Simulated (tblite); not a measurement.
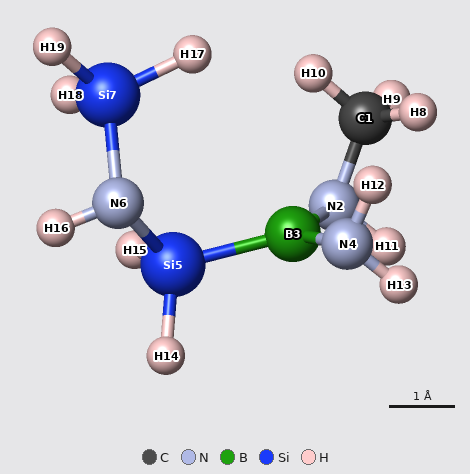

Fig. 1: The input geometry (ball-and-stick view, seen at a tilt; atoms are numbered from 1 in the order of the input). Bond lengths as drawn: B–N 1.53 Å, B–Si 1.93 Å, C–H 1.10 to 1.11 Å, C–N 1.45 Å, H–N 1.03 to 1.06 Å, H–Si 1.46 to 1.47 Å and N–Si 1.80 Å.

**Geometry relaxation of CH12BN3Si2 (part 1 of 2)**

System: CH12BN3Si2.
Method: GFN2-xTB geometry optimisation, gas phase (tblite 0.8.0).

### Log
```
step      E/eV     max force
  0    -590.84747    2.037
  1    -591.06590    1.342
  2    -591.17231    0.666
  3    -591.20536    0.454
  4    -591.25241    0.460
  5    -591.27679    0.424
  6    -591.31780    0.494
  7    -591.34779    0.510
  8    -591.37966    0.417
  9    -591.40783    0.404
 10    -591.43492    0.349
 11    -591.46165    0.382
 12    -591.48800    0.420
 13    -591.51481    0.496
 14    -591.54130    0.799
 15    -591.58630    0.667
 16    -591.68173    0.938
 17    -591.80532    1.253
 18    -591.88335    1.165
 19    -591.99450    1.872
 20    -592.08696    0.814
 21    -592.20859    0.868
 22    -592.28869    1.523
 23    -592.34795    0.555
 24    -592.37939    0.359
 25    -592.40831    0.398
 26    -592.43135    0.420
 27    -592.45699    0.503
 28    -592.47219    0.451
 29    -592.48412    0.299
 30    -592.49410    0.236
 31    -592.50138    0.160
 32    -592.50462    0.157
 33    -592.50759    0.168
 34    -592.51118    0.191
 35    -592.51565    0.192
 36    -592.52000    0.152
 37    -592.52302    0.112
 38    -592.52498    0.110
 39    -592.52711    0.142
 40    -592.53070    0.207
 41    -592.53538    0.242
 42    -592.53984    0.237
 43    -592.54375    0.201
 44    -592.54849    0.216
 45    -592.55544    0.255
 46    -592.56693    0.336
 47    -592.58305    0.417
 48    -592.60267    0.481
 49    -592.62630    0.543
 50    -592.65186    0.760
 51    -592.66177    0.999
 52    -592.71325    0.572
 53    -592.75655    0.291
 54    -592.81721    0.607
 55    -592.84506    0.532
 56    -592.88753    0.591
 57    -592.92128    0.770
 58    -592.97864    0.856
 59    -592.99429    0.600
 60    -593.02299    0.323
 61    -593.03426    0.408
 62    -593.04689    0.393
 63    -593.06179    0.452
 64    -593.08120    0.358
 65    -593.10101    0.306
 66    -593.12080    0.327
 67    -593.14144    0.299
 68    -593.15981    0.306
 69    -593.17266    0.254
 70    -593.18264    0.412
 71    -593.19411    0.241
 72    -593.20549    0.191
 73    -593.21340    0.166
 74    -593.22269    0.220
 75    -593.22787    0.145
 76    -593.23159    0.136
 77    -593.23448    0.127
 78    -593.23700    0.108
 79    -593.23984    0.116
 80    -593.24275    0.111
 81    -593.24498    0.088
 82    -593.24668    0.082
 83    -593.24836    0.090
 84    -593.24997    0.091
 85    -593.25132    0.076
 86    -593.25237    0.075
 87    -593.25336    0.065
 88    -593.25448    0.076
 89    -593.25580    0.087
 90    -593.25717    0.081
 91    -593.25848    0.087
 92    -593.25985    0.084
 93    -593.26128    0.075
 94    -593.26254    0.070
 95    -593.26352    0.066
 96    -593.26426    0.059
 97    -593.26478    0.050
 98    -593.26517    0.043
 99    -593.26549    0.041
100    -593.26580    0.041
101    -593.26614    0.043
102    -593.26650    0.040
103    -593.26683    0.048
104    -593.26714    0.048
105    -593.26742    0.044
106    -593.26768    0.039
107    -593.26793    0.046
108    -593.26825    0.063
109    -593.26870    0.081
110    -593.26926    0.080
111    -593.26982    0.054
112    -593.27028    0.036
113    -593.27073    0.058
114    -593.27132    0.086
115    -593.27212    0.094
116    -593.27307    0.073
117    -593.27399    0.069
118    -593.27488    0.091
119    -593.27570    0.097
120    -593.27650    0.078
121    -593.27726    0.064
122    -593.27816    0.075
123    -593.27901    0.091
124    -593.28000    0.097
125    -593.28087    0.069
126    -593.28175    0.082
127    -593.28259    0.119
128    -593.28358    0.117
129    -593.28452    0.103
130    -593.28538    0.083
131    -593.28596    0.073
132    -593.28647    0.057
133    -593.28692    0.063
134    -593.28742    0.056
135    -593.28802    0.082
136    -593.28874    0.092
137    -593.28916    0.102
138    -593.28977    0.086
139    -593.29015    0.061
140    -593.29074    0.034
141    -593.29094    0.028
142    -593.29117    0.027
143    -593.29130    0.032
144    -593.29144    0.030
145    -593.29156    0.022
146    -593.29167    0.027
147    -593.29175    0.023
148    -593.29183    0.020
149    -593.29191    0.021
150    -593.29199    0.016
151    -593.29205    0.018
152    -593.29210    0.021
153    -593.29216    0.025
154    -593.29224    0.022
155    -593.29234    0.030
156    -593.29243    0.025
157    -593.29251    0.025
158    -593.29262    0.030
159    -593.29277    0.031
160    -593.29297    0.039
161    -593.29316    0.028
162    -593.29331    0.027
163    -593.29347    0.030
164    -593.29368    0.042
165    -593.29393    0.048
166    -593.29416    0.032
167    -593.29432    0.033
168    -593.29444    0.035
169    -593.29456    0.033
170    -593.29470    0.036
171    -593.29484    0.022
172    -593.29495    0.023
173    -593.29505    0.025
174    -593.29511    0.027
175    -593.29519    0.017
176    -593.29525    0.015
177    -593.29530    0.015
178    -593.29534    0.020
179    -593.29537    0.017
180    -593.29539    0.014
181    -593.29541    0.010
182    -593.29543    0.009
183    -593.29544    0.008
184    -593.29545    0.007
185    -593.29546    0.007
186    -593.29547    0.009
187    -593.29549    0.012
188    -593.29551    0.013
189    -593.29553    0.015
190    -593.29555    0.013
191    -593.29557    0.009
192    -593.29559    0.009
193    -593.29561    0.012
194    -593.29564    0.016
195    -593.29568    0.017
196    -593.29571    0.012
197    -593.29573    0.009
198    -593.29576    0.011
199    -593.29578    0.015
200    -593.29581    0.015
201    -593.29583    0.010
202    -593.29585    0.009
203    -593.29587    0.012
204    -593.29588    0.013
205    -593.29590    0.011
206    -593.29591    0.007
207    -593.29593    0.007
208    -593.29593    0.008
209    -593.29594    0.006
210    -593.29594    0.006
211    -593.29595    0.006
212    -593.29596    0.007
213    -593.29596    0.006
214    -593.29596    0.004
215    -593.29597    0.003
216    -593.29597    0.004
217    -593.29597    0.005
218    -593.29597    0.005
219    -593.29598    0.004
220    -593.29598    0.003
```

### Trajectory as extended XYZ (Å, eV, eV/Å), 12 frames, from step=0 to step=220
```
19
Properties=species:S:1:pos:R:3:forces:R:3 step=0 energy=-590.84747
C    -2.0592    1.1191    0.8178   -0.7120   0.5320   0.3410
N    -1.5817   -0.1416    1.3464    0.1370  -1.5540  -0.8050
B    -0.6946   -0.8763    0.3320   -1.2970   0.1730  -0.6100
N    -1.3005   -1.4125   -0.9709   -0.6940   0.2960   1.7080
Si    1.1587   -1.2265    0.7490    0.0370   0.0560  -0.6370
N     2.2164   -0.5798   -0.5538    0.8970   0.7410   1.6720
Si    2.2422    1.2112   -0.4242    0.0790  -0.7700  -0.2460
H    -2.7331    0.9625   -0.0486    0.1850   0.3540   0.0520
H    -2.6441    1.6446    1.6062    0.2970  -0.2430  -0.4040
H    -1.2247    1.7798    0.5330   -0.2320  -0.4340   0.0590
H    -2.4036   -0.7589    1.5585    0.7570   0.8020  -0.1250
H    -1.6588   -0.6140   -1.5165    0.1220  -0.6930   0.2370
H    -2.1281   -2.0062   -0.6914    0.8840   0.8580  -0.6460
H     1.3525   -2.6809    0.8259    0.3540  -0.0360   0.0220
H     1.5052   -0.6171    2.0415    0.2420  -0.1600   0.1730
H     3.1867   -0.9034   -0.3202   -1.1000   0.2470  -0.6790
H     0.9261    1.7495   -0.7885    0.0570  -0.1400   0.0180
H     2.5811    1.6075    0.9522   -0.0260   0.1230  -0.1110
H     3.2496    1.7524   -1.3371    0.0130  -0.1500  -0.0190
19
Properties=species:S:1:pos:R:3:forces:R:3 step=20 energy=-592.08696
C    -2.0843    1.1060    0.8946    0.0720  -0.0440   0.0820
N    -1.6731   -0.2263    1.3364   -0.0670   0.0550  -0.3150
B    -0.8240   -0.9000    0.3206    0.4920  -0.1440   0.3690
N    -1.4289   -1.4445   -0.8173   -0.1370   0.5270  -0.3410
Si    1.0506   -1.2614    0.7932    0.3480  -0.0660   0.4210
N     2.2133   -0.3875   -0.1733    0.3070   0.1010  -0.3210
Si    2.3195    1.3075   -0.3940    0.0430   0.5420  -0.0510
H    -2.7554    1.0988    0.0083    0.1630   0.0450   0.2700
H    -2.5886    1.5938    1.7292   -0.1000   0.0940  -0.0830
H    -1.1965    1.6909    0.6453   -0.0340  -0.0710  -0.0080
H    -2.5168   -0.7321    1.5621   -0.1790  -0.2320   0.1320
H    -1.0635   -1.2919   -1.7534   -0.0610  -0.6800   0.4440
H    -2.4345   -1.5175   -0.7873   -0.1950   0.1530  -0.4360
H     1.6334   -2.6244    0.6258   -0.2960   0.0470  -0.0330
H     1.3708   -0.9759    2.2316   -0.0810  -0.0070  -0.2980
H     2.9577   -0.9136   -0.6097   -0.1340   0.0250   0.2790
H     0.9972    1.7536   -0.8458   -0.0740   0.0320  -0.0970
H     2.6512    2.1925    0.7425   -0.0140  -0.3020   0.0490
H     3.3620    1.5413   -1.3977   -0.0520  -0.0740  -0.0630
19
Properties=species:S:1:pos:R:3:forces:R:3 step=40 energy=-592.53070
C    -2.0766    1.1238    0.9694    0.0390  -0.0080   0.0570
N    -1.7288   -0.2401    1.3112    0.0200  -0.1000  -0.0390
B    -0.8454   -0.9391    0.3528    0.1220  -0.0100  -0.1240
N    -1.4144   -1.3989   -0.8302   -0.0090   0.0470   0.0330
Si    1.0497   -1.2441    0.7891   -0.0700   0.0470  -0.0020
N     2.1471   -0.3480   -0.2553   -0.0580  -0.0210   0.0160
Si    2.2762    1.3604   -0.4631   -0.0030  -0.0420   0.0120
H    -2.7324    1.2081    0.0907   -0.0440   0.0210  -0.0820
H    -2.5800    1.5899    1.8116   -0.0740   0.1320   0.1410
H    -1.1632    1.6727    0.7567    0.0990   0.0630   0.0090
H    -2.5725   -0.7577    1.5281   -0.0670  -0.0210  -0.0520
H    -0.9165   -1.8658   -1.5706    0.0450  -0.0230   0.0570
H    -2.3770   -1.2187   -1.0776   -0.0120  -0.0730   0.0110
H     1.5205   -2.6333    0.5604    0.0010  -0.0080  -0.0040
H     1.4474   -0.9565    2.1841   -0.0140  -0.0250   0.0220
H     3.0103   -0.8452   -0.4026    0.0530   0.0670  -0.0500
H     0.9787    1.8595   -0.9323    0.0010  -0.0460   0.0320
H     2.6570    2.0691    0.7675   -0.0320   0.0120  -0.0190
H     3.3102    1.5731   -1.4787    0.0010  -0.0120  -0.0160
19
Properties=species:S:1:pos:R:3:forces:R:3 step=60 energy=-593.02299
C    -1.9122    1.3005    1.2714    0.2940  -0.1270  -0.0400
N    -1.9262   -0.0038    0.6487   -0.0450   0.0020  -0.1200
B    -0.8826   -0.8538    0.2206    0.2190   0.0300   0.0730
N    -1.2371   -1.8260   -0.7301    0.0020  -0.2050  -0.2370
Si    0.9837   -1.1605    0.7856   -0.1380   0.1040  -0.0900
N     2.1689   -0.3089   -0.1937   -0.0090  -0.0030  -0.0310
Si    2.1130    1.3720   -0.5512    0.0050   0.0500   0.0690
H    -2.4008    2.0371    0.6285   -0.1770   0.0140   0.0470
H    -2.3933    1.2882    2.2510   -0.1840   0.0060   0.0480
H    -0.8934    1.6494    1.4110    0.2260  -0.1520   0.0270
H    -2.8616   -0.2509    0.3366    0.1890   0.1160   0.0100
H    -0.5575   -2.4553   -1.1309   -0.2520   0.0780   0.1120
H    -2.1369   -1.8858   -1.1718   -0.1450  -0.0560  -0.0800
H     1.3023   -2.5656    0.4047    0.1420   0.0050   0.1750
H     1.3596   -1.0268    2.2107    0.0490   0.0090   0.0160
H     3.0568   -0.7694   -0.3402   -0.1840   0.0690   0.1140
H     0.7217    1.6394   -0.9220    0.0190   0.0700  -0.0760
H     2.4321    2.1974    0.6318    0.0440   0.0030  -0.1190
H     3.0537    1.6319   -1.6497   -0.0550  -0.0130   0.1030
19
Properties=species:S:1:pos:R:3:forces:R:3 step=80 energy=-593.24275
C    -1.7127    1.1687    1.3337   -0.0090  -0.0160  -0.0130
N    -1.8345    0.0826    0.3906    0.0660   0.0850   0.0270
B    -0.9179   -0.9435    0.1029   -0.0280  -0.0220  -0.0400
N    -1.3611   -1.9430   -0.7870   -0.0410  -0.0030   0.0280
Si    0.9017   -1.1390    0.8037   -0.0380   0.0190   0.0390
N     2.0365   -0.2088   -0.1613   -0.0020   0.0120   0.0020
Si    2.0373    1.4606   -0.5849   -0.0410   0.0110  -0.0050
H    -2.0976    2.1018    0.9074    0.0810  -0.0460   0.0010
H    -2.2857    0.9566    2.2452    0.0150   0.0370   0.0380
H    -0.6676    1.3112    1.6070   -0.0350  -0.0310  -0.0300
H    -2.7460    0.0704   -0.0477    0.0310  -0.0590   0.0220
H    -0.8064   -2.7419   -1.0342   -0.0110   0.0330  -0.0530
H    -2.2700   -1.9427   -1.2195   -0.0010  -0.0320  -0.0280
H     1.4418   -2.5178    0.6613    0.0180   0.0360  -0.0060
H     1.1800   -0.8413    2.2348   -0.0320   0.0330  -0.0130
H     2.9544   -0.6203   -0.2033    0.0340  -0.0450   0.0200
H     0.6854    1.8168   -1.0286    0.0760  -0.0410   0.0020
H     2.4130    2.3349    0.5402   -0.0190   0.0100  -0.0110
H     3.0398    1.6037   -1.6493   -0.0630   0.0190   0.0200
```

The GFN2-xTB geometry optimisation behind this (19 atoms in its input) took 2.6 s on one thread of Arm Neoverse N1. The host was shared with other jobs, which can slow a run.
